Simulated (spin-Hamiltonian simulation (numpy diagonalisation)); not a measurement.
# Zeeman diagram of Rh²⁺

Levels of a spin Hamiltonian for Rh²⁺ with the field along y. Spin S = 1/2; g⊥ = 2.3622 and g∥ = 2.0061; A⊥(¹⁰³Rh) = −13.9 MHz and A∥(¹⁰³Rh) = −21.9 MHz.

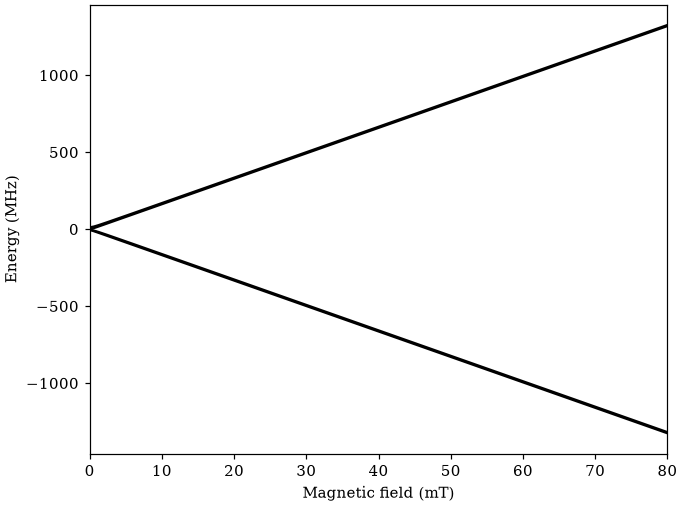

The diagram has 4 levels: 2S + 1 = 2 for the electron spin times 2I + 1 = 2 for the ¹⁰³Rh nucleus. At zero field they fall into three groups between 0 and 17.9 MHz above the lowest. The splitting comes from the hyperfine coupling alone. Towards strong fields the slopes approach ±g μ_B/2h = ±16.5 GHz/T. Within each bundle neighbouring levels end up about |A|/2 = 6.95 MHz apart, with A the hyperfine coupling along y.

Unless a measurement is named, the values are calculated.
